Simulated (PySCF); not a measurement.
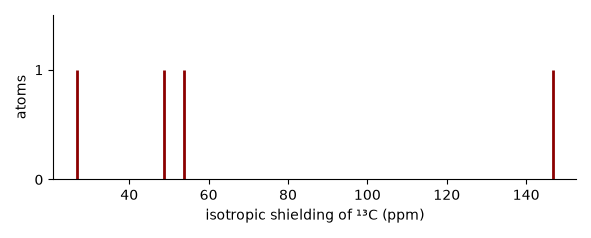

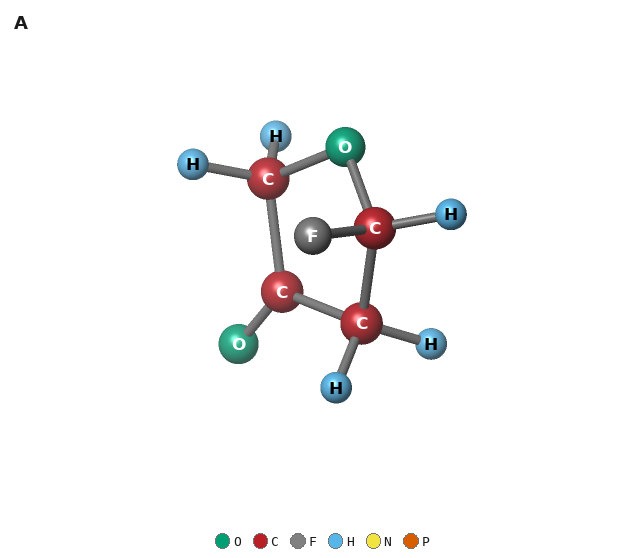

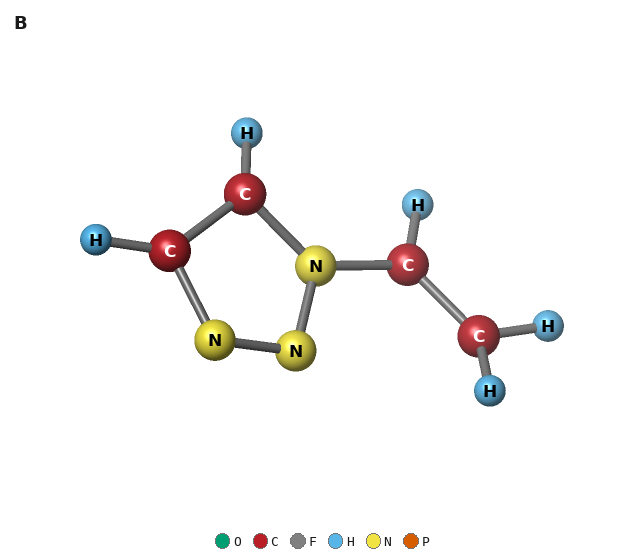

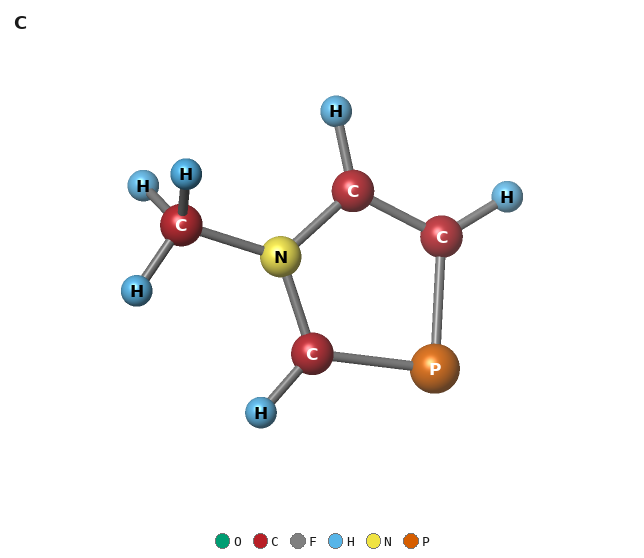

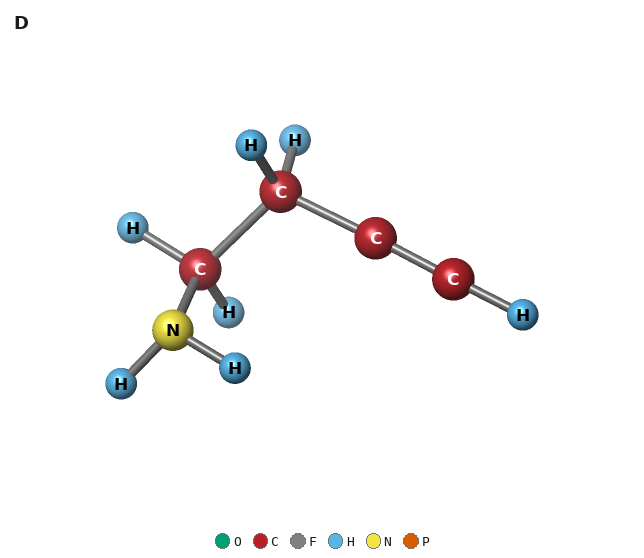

The sticks are computed shieldings of one of the molecules, for one fixed geometry (GFN2-xTB) with near-equal lines merged to their mean. Low shielding means a high chemical shift. Method: GIAO PBE0/pcSseg-1 NMR shielding, non-relativistic, gas phase (PySCF 2.14.0).

Which molecule gives this pattern?

C, `Cn1ccpc1`. Its 4 C atoms give lines at 26.8, 48.6, 53.8, 146.7 ppm.

The geometry is semi-empirical. Around P such bond lengths and angles can be off by a tenth of an ångström or more and by several degrees, and values that hang on the shape move with them.

Time and hardware: 4 timed runs behind this (PBE0/pcSseg-1 NMR shielding; inputs of 12 atoms) took 8.9 to 12 s of wall time each, on one thread of various Arm Neoverse and Intel Xeon processors. The hosts were shared with other jobs.
